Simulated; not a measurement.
ClGaH₂O₂

Input file:

```
crystal:
  periodic: [false, false, false]
  atoms:
    - {symbol: Ga, position_ang: [-0.210414, 0.204386, -0.163890]}
    - {symbol: O, position_ang: [0.929381, 0.050335, 1.184546]}
    - {symbol: O, position_ang: [-0.515242, -1.181628, -1.214528]}
    - {symbol: H, position_ang: [-0.009386, -1.957106, -0.957576]}
    - {symbol: Cl, position_ang: [-1.223589, 2.028701, -0.546752]}
    - {symbol: H, position_ang: [1.029250, 0.855314, 1.698201]}
basis:
  gaussian: {orbitals: def2-TZVPP}
hamiltonian: {xc: pbe0, dispersion: d4}
output: {orbitals: {seedname: orbitals}}
```

Launched as:

```sh
dft run in.yaml --threads 4 --pin off --events-out ev --progress --plain --max-ram 9574MiB
```

The reactant side of a reaction path; geometry: PBE0-D4/def2-TZVP.

Level of theory: RKS PBE0-D4/def2-TZVPP.

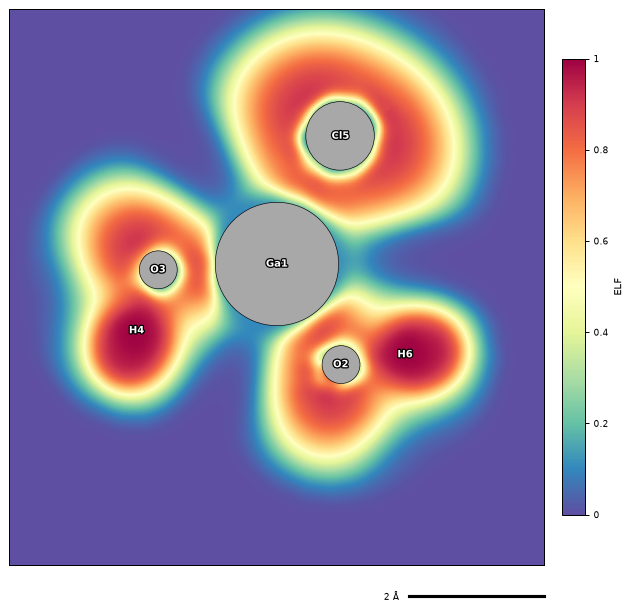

Figure 1. ELF on the molecular plane. Grey discs cover the atomic cores.

What does the map show?

- The plane passes through Ga, O, H and Cl nuclei.
- Ga–O (1.77 Å): the ELF peaks at about 0.85 in the valence shell of O, 0.6 Å from its nucleus, and is about 0.25 at the midpoint.
- Ga–Cl (2.12 Å): the ELF peaks at about 0.85 in the valence shell of Cl, 0.8 Å from its nucleus, and is about 0.60 at the midpoint.
- O–H (0.96 Å): the ELF climbs to about 1 towards the hydrogen, as it does in any bond to H (an ordinary covalent bond to hydrogen).
- The ELF also peaks beside O2, O3 and Cl5, away from the bonds: lone-pair regions.

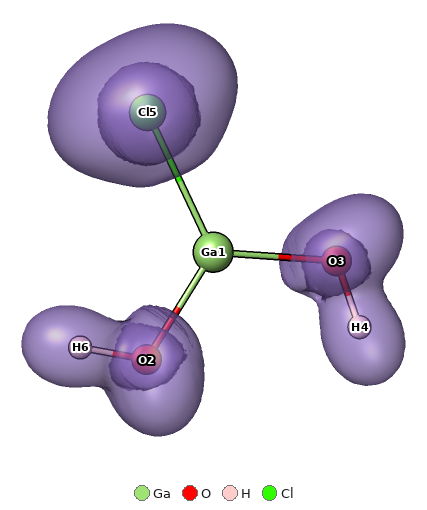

Figure 2. Isosurface of the electron localisation function at 0.75 (purple), seen at a tilt. Only the valence region is drawn (cores and ρ < 0.01 e/Å³ removed).

Where are the electrons localised?

The ELF exceeds this value in one region wrapped around Cl (its valence shell) and two joined regions spread over several atoms (H, O), in which their bonds and any lone pairs are merged.

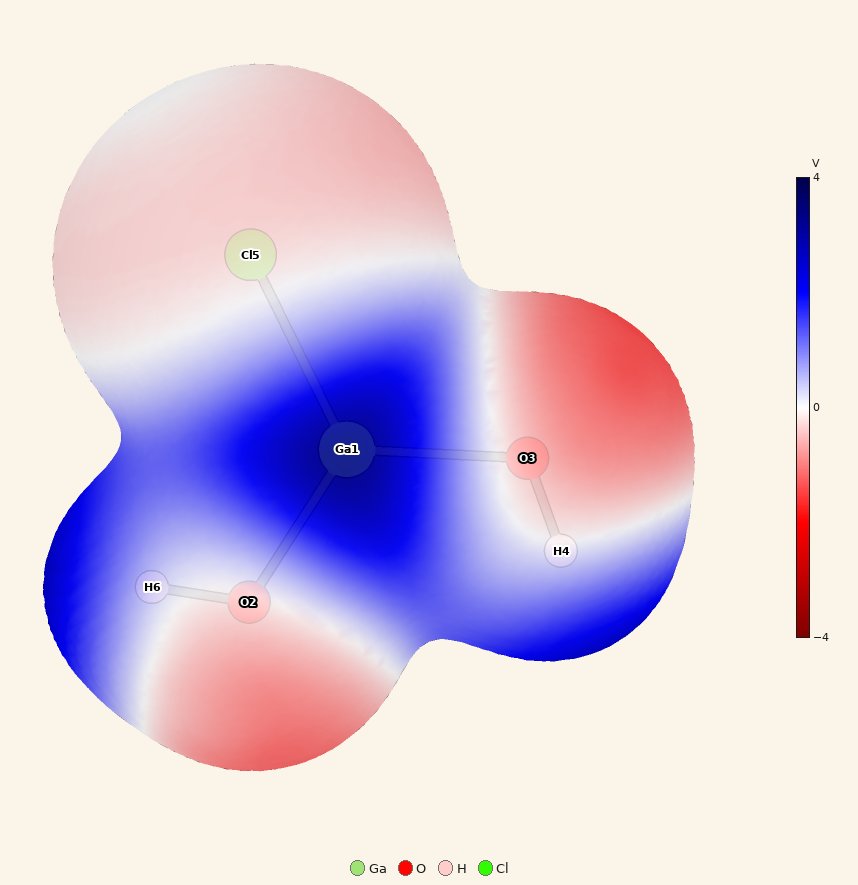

Figure 3. The molecular electrostatic potential painted on the density surface at 0.002 e/bohr³, seen across its widest extent; the colour scale runs from red (negative) to blue (positive).

Which sites attract a positive test charge, and which a negative one?

A positive charge is drawn to the negative regions and a negative charge to the positive ones. The most negative region (about −1.4 V) lies over O3, the most positive (about +3.1 V) over Ga1. O3 is a likely acceptor of a hydrogen bond.

Time and hardware: the PBE0-D4/def2-TZVPP run behind this (6 atoms in its input) took 5.5 s of wall time on 4 threads of AMD EPYC. The host was shared, and the program was a development build.
